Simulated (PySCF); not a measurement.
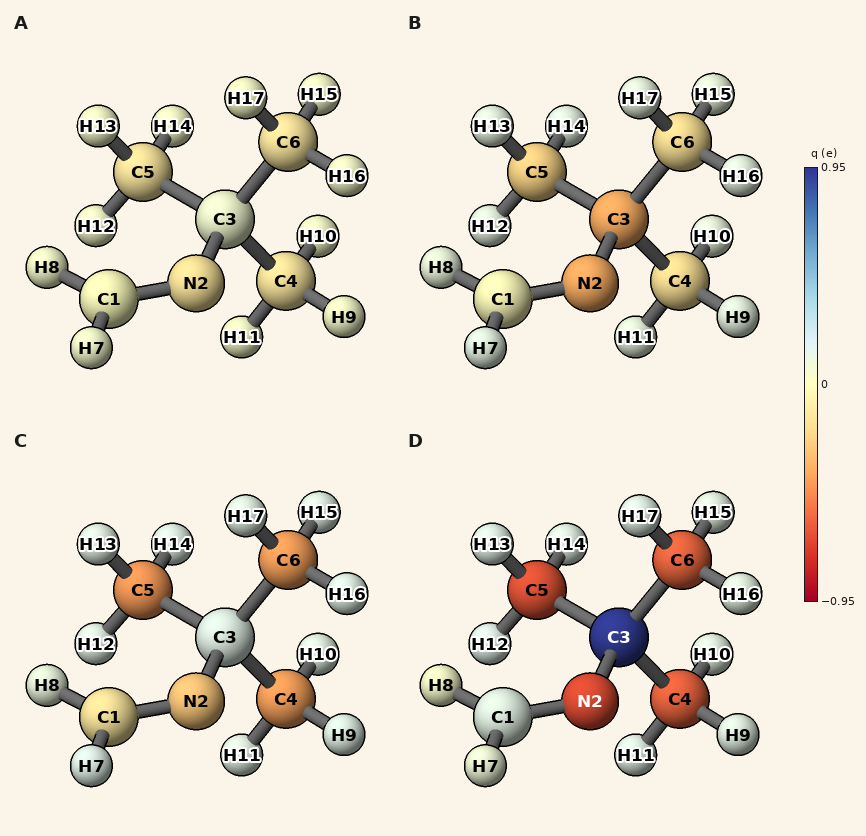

Atomic charges of one calculation by 4 schemes, on one colour scale. Computed geometry: PBE0-D3(BJ)/def2-SVP optimisation. No frequency run is at hand to confirm it as a minimum. Computed with PBE0/pcSseg-1 in benzene (IEF-PCM) (PySCF 2.14.0).

> The schemes are ESP-fitted, Hirshfeld, IAO, Mulliken. Which panel shows which?

A Hirshfeld, B Mulliken, C IAO, D ESP-fitted.

List the charges (e), one line for each set of equivalent atoms. Atoms whose distances differ by more than 0.02 Å in this geometry are listed apart.

```json
{"atom": "C1", "Hirshfeld": "0.00", "Mulliken": "−0.01", "IAO": "−0.13", "ESP-fitted": "0.14"}
{"atom": "N2", "Hirshfeld": "−0.14", "Mulliken": "−0.36", "IAO": "−0.27", "ESP-fitted": "−0.66"}
{"atom": "C3", "Hirshfeld": "0.06", "Mulliken": "−0.37", "IAO": "0.15", "ESP-fitted": "0.92"}
{"atom": "C4, C6", "Hirshfeld": "−0.12", "Mulliken": "−0.16", "IAO": "−0.41", "ESP-fitted": "−0.58"}
{"atom": "C5", "Hirshfeld": "−0.12", "Mulliken": "−0.22", "IAO": "−0.43", "ESP-fitted": "−0.63"}
{"atom": "H7", "Hirshfeld": "0.05", "Mulliken": "0.13", "IAO": "0.15", "ESP-fitted": "0.09"}
{"atom": "H8", "Hirshfeld": "0.04", "Mulliken": "0.10", "IAO": "0.11", "ESP-fitted": "0.04"}
{"atom": "H9", "Hirshfeld": "0.04", "Mulliken": "0.12", "IAO": "0.14", "ESP-fitted": "0.14"}
{"atom": "H10, H15", "Hirshfeld": "0.04", "Mulliken": "0.11", "IAO": "0.13", "ESP-fitted": "0.13"}
{"atom": "H11", "Hirshfeld": "0.04", "Mulliken": "0.11", "IAO": "0.14", "ESP-fitted": "0.15"}
{"atom": "H12", "Hirshfeld": "0.04", "Mulliken": "0.12", "IAO": "0.13", "ESP-fitted": "0.15"}
{"atom": "H13", "Hirshfeld": "0.04", "Mulliken": "0.12", "IAO": "0.13", "ESP-fitted": "0.15"}
{"atom": "H14", "Hirshfeld": "0.04", "Mulliken": "0.13", "IAO": "0.14", "ESP-fitted": "0.14"}
{"atom": "H16", "Hirshfeld": "0.04", "Mulliken": "0.12", "IAO": "0.14", "ESP-fitted": "0.13"}
{"atom": "H17", "Hirshfeld": "0.04", "Mulliken": "0.11", "IAO": "0.14", "ESP-fitted": "0.15"}
```

Run time: the PBE0/pcSseg-1 NMR shielding run behind this (17 atoms in its input) took 29 s on one thread of Arm Neoverse N1, with a peak memory of 0.81 GiB. The host was shared, so the time is rough.
